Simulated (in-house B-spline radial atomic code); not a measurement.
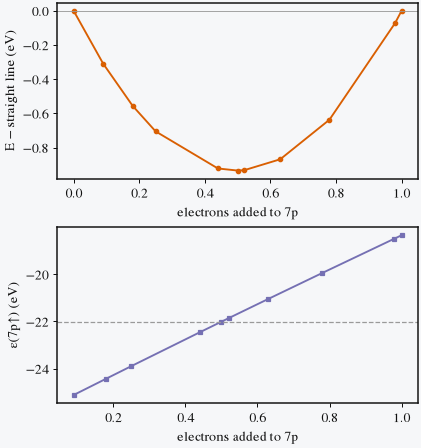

Theory: scalar-relativistic (spin-free one-electron X2C) TPSS, spin-polarised, spherical fractional occupations, Fermi nucleus, basis-set limit (computed with an in-house B-spline radial code). The occupation of the 7p shell is varied from Mc³⁺ ([Rn] 5f14 6d10 7s2) to Mc²⁺ ([Rn] 5f14 6d10 7s2 7p1 (high spin)), with spherical fractional occupations. The plot shows the total energy less the straight line between the end points, and the eigenvalue of 7p↑ (the dashed line is minus the energy to take the whole electron out).

Q: Describe the curve.

A: The curve is convex (below the straight line), with the largest deviation among the points computed, −0.93 eV, at 0.5. The end points differ by 22.0 eV, the energy to take the electron out. The eigenvalue, which is the slope of the energy (Janak's theorem), moves from −25.1 eV at 0.09 to −18.3 eV at 1; for a straight line it would stay constant, and a parabola would sag by an eighth of this change, scaled to a whole electron, 0.93 eV. Convexity is the mark of the delocalisation error, which puts fractional charges too low; for p, d and f shells the spherical spreading of the fraction adds to it.

Time and hardware: 11 timed runs behind this took 0.31 to 0.47 s of wall time each (median 0.35 s), on one thread (processor not recorded).
